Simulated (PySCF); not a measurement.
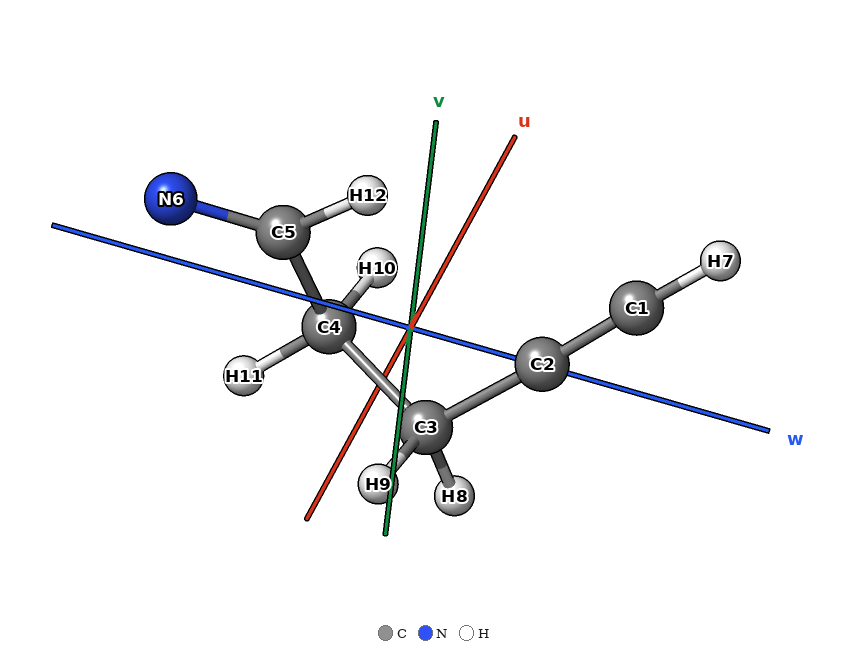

The lines u, v and w are the principal axes of the g tensor. State: neutral, doublet. The computed structure is the end point of a GFN2-xTB optimisation. No frequency run is at hand to confirm it as a minimum. Level of theory: UKS B3LYP, pcH-1 on C H N, non-relativistic, mean-field spin-orbit, GIAO (PySCF 2.14.0).

Along which axis does g lie farthest from the free-electron value?

Along v: the shift is 2522 ppm.

Give the principal values and shifts.

```tsv
axis	g	shift (ppm)
u	2.00225	−64
v	2.00484	2522
w	2.00130	−1023
```

Run time: the PySCF run behind this (12 atoms in its input) took 31 s (wall time) on one thread of Arm Neoverse V1, with a peak memory of 0.83 GiB. The host was shared with other jobs, which can slow a run.
